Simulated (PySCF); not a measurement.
## Electronic structure of C2H11B2NSi (SMILES B[SiH2]NB(C)C) in real space

The calculation's input:

```
{"job": {"kind": "uv", "xc": "B3LYP", "basis": "def2-SVPD", "nstates": 8, "ntriplets": 3}, "charge": 0, "multiplicity": 1}
B     -1.473241     1.829782     0.138137
Si    -1.854259     0.226478    -0.922765
N     -0.454789    -0.836037    -0.696457
B      0.688130    -0.605633     0.057460
C      1.851428    -1.684796     0.171258
C      0.826524     0.771101     0.836207
H     -1.984040     1.981081     1.188943
H     -1.112952     2.820032    -0.388585
H     -1.959608     0.332771    -2.396623
H     -2.997301    -0.639987    -0.551911
H     -0.514203    -1.718279    -1.183797
H      1.744346    -2.505740    -0.534565
H      1.868701    -2.119985     1.169692
H      2.832161    -1.240289     0.013943
H      0.936199     0.639644     1.911374
H     -0.077600     1.398871     0.685204
H      1.673505     1.363016     0.492575
```

Launched as:

```sh
OMP_NUM_THREADS=1 python probes_run.py task.json out
```

Geometry: GFN2-xTB.

All numbers below come from B3LYP/def2-SVPD, SCF density, gas phase (PySCF 2.14.0).

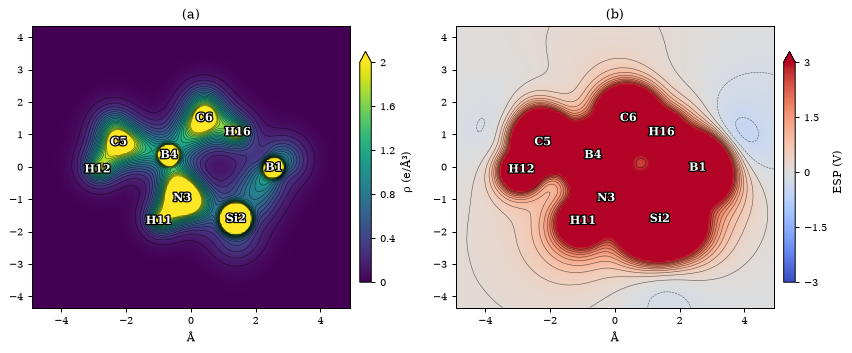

Figure 1. (a) electron density; (b) electrostatic potential on the plane of atoms Si2, N3 and B4.

Q: Describe what can be read from this map.

A: Atoms in the plane: B, Si, N, C and H.
B–N (1.39 Å): the density is about 2 e/Å³ at the midpoint.
C–B (1.59 Å): the density is about 1.4 e/Å³ at the midpoint.
Si–N (1.77 Å): ρ is about 1 e/Å³ halfway.
Si–B (1.96 Å): the density is about 0.87 e/Å³ at the midpoint.
N–H (1.01 Å): ρ at the midpoint is about 2.8 e/Å³.
In this plane, outside the dense part of the molecule, the potential is most negative (−0.5 V) near H8, which lies off the plane.

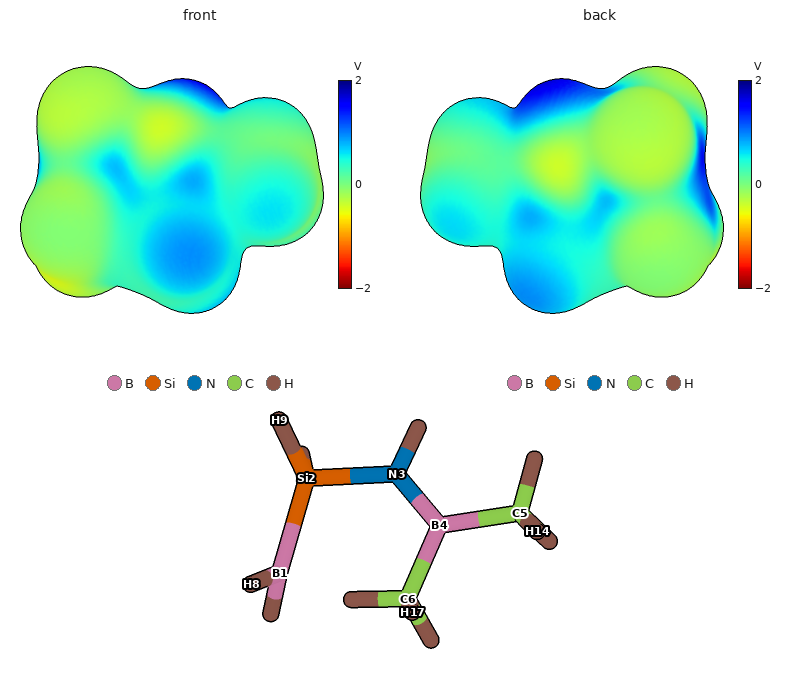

Figure 2. The electrostatic potential painted on the density surface at 0.002 e/bohr³, seen from the front and from behind; red is negative and blue positive. The bare structure is drawn below in the same view.

Q: Where is the surface potential most negative and most positive?

A: The most negative region (about −0.5 V) lies over H8, the most positive (about +1.6 V) over H11.

Q: What dipole moment does the calculation give?

A: Its dipole moment is 1.24 D.

Cost: the TDDFT B3LYP/def2-SVPD run behind this (17 atoms in its input) took 42 s of wall time on one thread of Arm Neoverse V1, with a peak memory of 0.84 GiB. The host was shared, so the time is rough.
